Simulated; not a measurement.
# 4-layer 1T-CdI2 (AA) in a perpendicular field, part 3 of 3

Wanted: the out-of-plane response of the 4-layer 1T-CdI2 (AA). A positive field points along +c.

Plane-wave DFT, PBE-D3(BJ), built-in PAW (set soft_1); PAW set soft_1.

So far. Step 6 (Atoms held, field 0.2 V/Å): The dipole is 0.376 e·Å, and the gap 1.619 eV.

**7. Atoms held, field 0.3 V/Å**

input.yaml reads:

```yaml
crystal:
  lattice:
    - [4.2427021475, 0.0, 0.0]
    - [-2.1213510738, 3.6742878405, 0.0]
    - [0.0, 0.0, 41.9678365361]
  atoms:
    - { symbol: I, position: [0.6666666667, 0.3333333333, 0.2144499394] }
    - { symbol: Cd, position: [0.0, 0.0, 0.2558386156] }
    - { symbol: I, position: [0.3333333333, 0.6666666667, 0.2970903871] }
    - { symbol: I, position: [0.6666666667, 0.3333333333, 0.3774183886] }
    - { symbol: Cd, position: [0.0, 0.0, 0.418640238] }
    - { symbol: I, position: [0.3333333333, 0.6666666667, 0.459862732] }
    - { symbol: I, position: [0.6666666667, 0.3333333333, 0.540137268] }
    - { symbol: Cd, position: [0.0, 0.0, 0.581359762] }
    - { symbol: I, position: [0.3333333333, 0.6666666667, 0.6225816114] }
    - { symbol: I, position: [0.6666666667, 0.3333333333, 0.7029096129] }
    - { symbol: Cd, position: [0.0, 0.0, 0.7441613844] }
    - { symbol: I, position: [0.3333333333, 0.6666666667, 0.7855500606] }
kpoints:
  mp_grid: { grid: [12, 12, 1] }
  band_path:
    path: [[0, 0, 0], [0.5, 0, 0], [0.33333333, 0.33333333, 0], [0, 0, 0]]
    npoints: 16
hamiltonian:
  xc: pbe
  dispersion: d3bj
  pseudopotentials: { kind: paw, paw: { folder: soft_1 } }
scf:
  occupations: { method: fermi_dirac, width: 0.02585 }
  convergence: { dr2_threshold: 1.0e-10 }
efield:
  axis: 3
  dipole_correction: true
  ramp_position: 0.97
  ramp_width: 0.06
  amplitude: 0.3
output:
  write_potential: true
  write_density: true
  volumetric_format: npy
```

Launch:

```bash
> dft run input.yaml --threads 4 --pin off --max-ram 12288MiB --backend cpu --events-out ev --progress --plain --runs-dir out
```

Numbers of over 12 decimals in the logs are rounded to 6 here.

Output:

```text
[...]
Crystal: 12 atoms, lattice volume = 654.233 Å³
Basis set: ecut = 420 eV, 12735 PW (Γ)
Bands: 130, of which v1, the nominal top of the filled ones, is band 108 counted from 1 (107 counted from 0)
Symmetry: 6 space group operations
k-points: 19 of 144 (time reversal used)
[...]
k-point 0: bands = [... 104 lower, 2.2501, 2.2501, 2.5551, 2.5551, 4.1302, 4.7519, 5.2222, 5.7401, ... 18 higher]
  k-point 1: bands = [... 104 lower, 2.0624, 2.1776, 2.3447, 2.5542, 4.3677, 4.9359, 5.3712, 5.8370, ... 18 higher]
  k-point 2: bands = [... 104 lower, 1.8982, 2.0924, 2.1240, 2.5252, 4.6597, 5.1083, 5.5244, 5.9517, ... 18 higher]
  k-point 18: bands = [... 104 lower, 1.4765, 1.5358, 1.9790, 2.0478, 4.2638, 4.7487, 5.1811, 5.6932, ... 18 higher]
[key lines of the parts left out:]
SCF converged after 13 iterations
Free energy (F): -93132.950275 eV
Fermi energy:    3.173740 eV
Dipole field:    D = 0.155992 V/Å  (p = 0.563991 e·Å, saw-weighted, corrected)
```

Run time: 91 s. Hardware: 4 threads of Intel Xeon Platinum 8488C (Sapphire Rapids), shared host; peak memory 3.3 GiB.

The dipole is 0.564 e·Å, and the gap 1.207 eV.

**8. Response, atoms held**

This step: plane-wave DFT, PBE-D3(BJ), built-in PAW (set soft_1); response to a field along the normal, atoms held; PAW set soft_1.

The dipoles give the slope, and the difference of two potentials shows where the field is screened.

Numbers from this step:

```yaml
equivalent_conductor_thickness_p_eps_0ae: 21.81 Å
distance_between_the_outer_atoms: 23.97 Å
```

Dipole of the cell against applied field:

```csv
applied field (V/Å),dipole of the cell (e·Å)
-0.100,-0.188
0.000,0
0.100,0.188
0.200,0.376
0.300,0.564
```

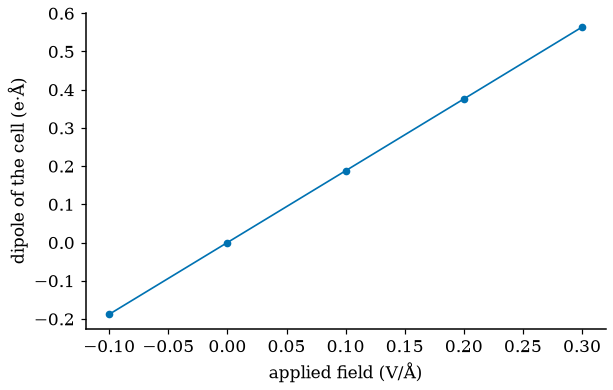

Dipole of the cell against applied field.

The local field over applied field oscillates, so the rows of the table below give means over windows of 2.5 Å about each position, cut where the curve ends. Its maxima inside the range that stand out by 2 % of the span (Å: value): 14.1: 0.346, 21.0: 0.345, 27.8: 0.346. Its minima: 10.8: 0.120, 17.6: 0.117, 24.3: 0.117, 31.2: 0.120.

Local field over the applied field, running mean. From the potentials at -0.1 and 0.1 V/Å; running mean over 2.8 Å. The local field over applied field by z; means over each step:

```csv
z (Å),local field over applied field
5.0,0.982
7.5,0.600
10.0,0.139
12.5,0.199
15.0,0.268
17.5,0.121
20.0,0.256
22.5,0.210
25.0,0.128
27.5,0.300
30.0,0.159
32.5,0.179
35.0,0.737
```

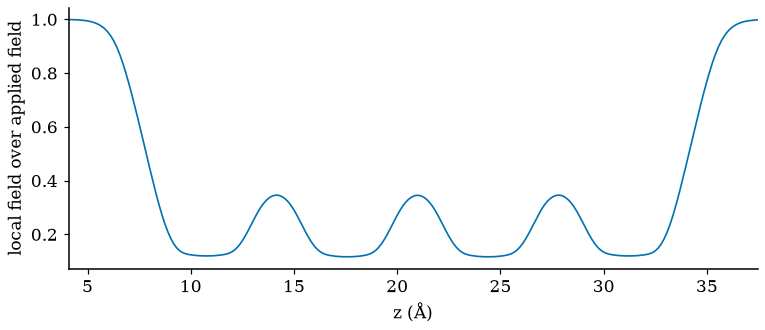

Local field over applied field against z.

The induced electron density oscillates, so the rows of the table below give means over windows of 3.5 Å about each position, cut where the curve ends. Its maxima inside the range that stand out by 2 % of the span (Å: e/Å³ per V/Å): 7.9: 0.00341, 11.4: 0.00107, 14.9: 0.00240, 18.2: 0.00105, 21.7: 0.00239, 25.1: 0.00105, 28.6: 0.00238, 31.9: 0.00112. Its minima: 10.1: -0.00112, 13.4: -0.00238, 16.9: -0.00105, 20.3: -0.00239, 23.8: -0.00105, 27.1: -0.00240, 30.6: -0.00107, 34.1: -0.00341.

Electrons, planar mean, per unit field. Table of induced electron density by z; means over each step:

```csv
z (Å),induced electron density (e/Å³ per V/Å)
5.83,5.5e-4
9.33,7.5e-4
12.83,-4.4e-4
16.33,4.9e-4
19.83,-3.8e-4
23.33,4.3e-4
26.83,-3.2e-4
30.33,3.7e-4
33.83,-0.00138
37.33,-1.1e-4
```

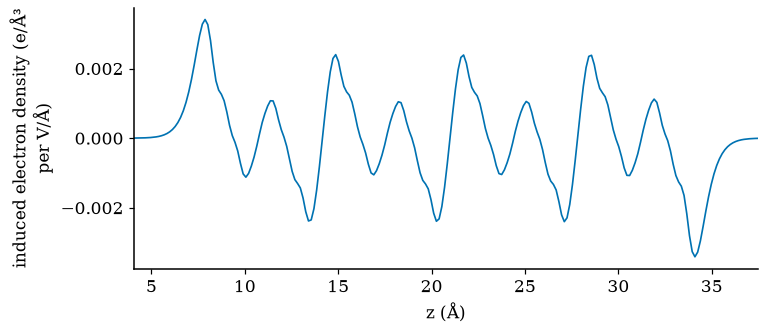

Induced electron density against z.

The smaller of the gaps on the path and on the k-mesh, counted as 0 under 0.03 eV. Gap against applied field:

```csv
applied field (V/Å),gap (eV)
-0.100,2.02
0.000,2.33
0.100,2.02
0.200,1.62
0.300,1.21
```

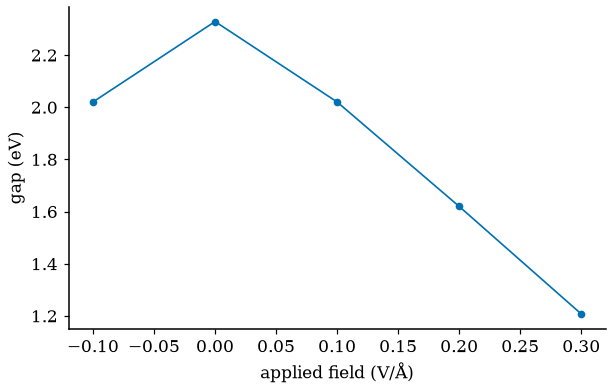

Gap against applied field.

By hand: between -0.1 and 0.1 V/Å the dipole changes by 0.3757 e·Å, a slope of 1.879 e·Å²/V. A perfect conductor of thickness t has p = ε₀AEt, so t = 180.95 × 1.879 / 15.589 = 21.81 Å (e/ε₀ = 180.95 V·Å, A in Å²).

The induced dipole is that of a conductor 21.81 Å thick.

**9. Results**

| Quantity | Value |
| --- | --- |
| gap without field | 2.33 eV |
| ionisation energy, upper face | 6.24 eV |
| electron affinity, upper face | 3.91 eV |
| equivalent conductor thickness, atoms held | 21.8 Å |

What this shows: The induced dipole equals that of a perfect conductor 21.81 Å thick, while the outer atoms lie 23.97 Å apart; an out-of-plane ε follows only once a thickness t is chosen, by 1 − 1/ε = 21.81 Å / t. The gap goes from 2.33 eV to 1.21 eV at 0.3 V/Å. With the field reversed the gap is 2.02 eV at -0.1 V/Å. Semilocal functionals give gaps that are too small, and excitons are not included. Atoms moved by up to 2.2 Å in the relaxation, so the end structure is to be read from its coordinates and not from the name. Spin-orbit coupling is left out, which matters for the bands of elements this heavy.

[Logs are printed without paths, hosts, clocks, repeated set-up lines and the standing remarks that a program may print on its own settings, such as how far it seeks lower states.]

[Hosts, paths, dates, database ids (printed as entryN), source tags and the programs' standing remarks are cut or masked in the printed files.]

[Maps of the electrostatic potential energy from the program leave out the sawtooth potential of an applied field or a dipole correction, so their vacuum need not be flat; planar profiles and work functions include it.]
